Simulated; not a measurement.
Input file:

```
crystal:
  periodic: [false, false, false]
  atoms:
    - {symbol: Al, position_ang: [-0.432780, 0.092685, -0.641529]}
    - {symbol: O, position_ang: [-0.516350, -1.565193, 0.425924]}
    - {symbol: S, position_ang: [-2.006144, -0.351337, -1.869126]}
    - {symbol: H, position_ang: [-1.336016, -1.833711, -0.062224]}
    - {symbol: C, position_ang: [1.013772, 1.162738, 0.081391]}
    - {symbol: H, position_ang: [-0.646661, -1.644049, 1.378198]}
    - {symbol: H, position_ang: [0.822050, 1.442553, 1.121662]}
    - {symbol: H, position_ang: [1.143022, 2.083276, -0.491467]}
    - {symbol: H, position_ang: [1.959108, 0.613139, 0.057272]}
basis:
  gaussian: {orbitals: def2-TZVPP}
hamiltonian: {xc: pbe0, dispersion: d4}
output: {orbitals: {seedname: orbitals}}
```

Run with:

```sh
dft run in.yaml --threads 4 --pin off --events-out ev --progress --plain --max-ram 9574MiB
```

The product side of a reaction path; geometry: PBE0-D4/def2-TZVP.

All numbers below come from an electronic-structure code, RKS PBE0-D4/def2-TZVPP.

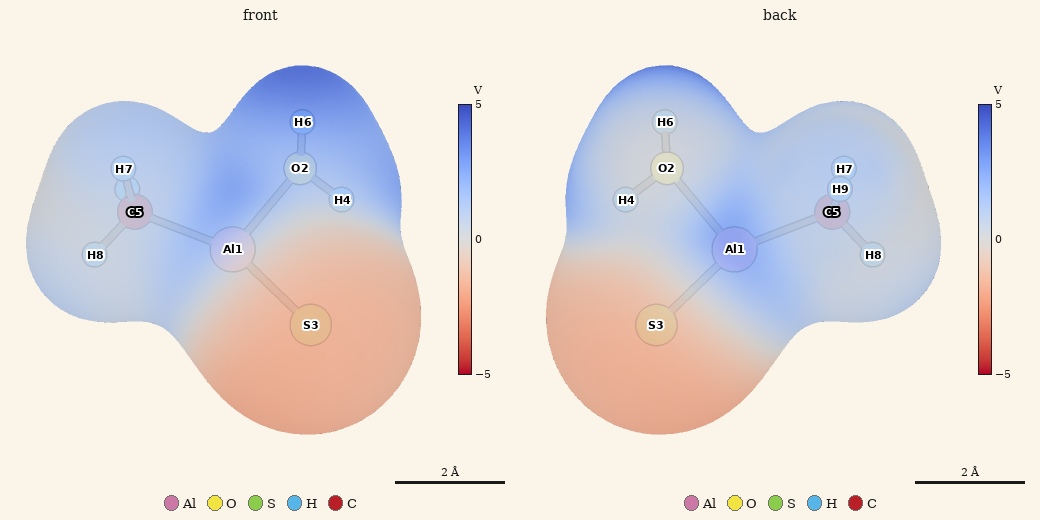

CH$_{5}$AlOS. The electrostatic potential painted on the density surface at 0.002 e/bohr³, seen from the front and from behind; the colour scale runs from red (negative) to blue (positive).

**Where is the surface potential most negative and most positive?**

The most negative region (about −1.8 V, or −42 kcal/mol for a unit charge) lies over S3, the most positive (about +4.0 V, or +92 kcal/mol for a unit charge) over H6.

The PBE0-D4/def2-TZVPP run behind this (9 atoms in its input) took 2.4 s on 4 threads of Intel Xeon Platinum 8488C. The host was shared, and the program was a development build.
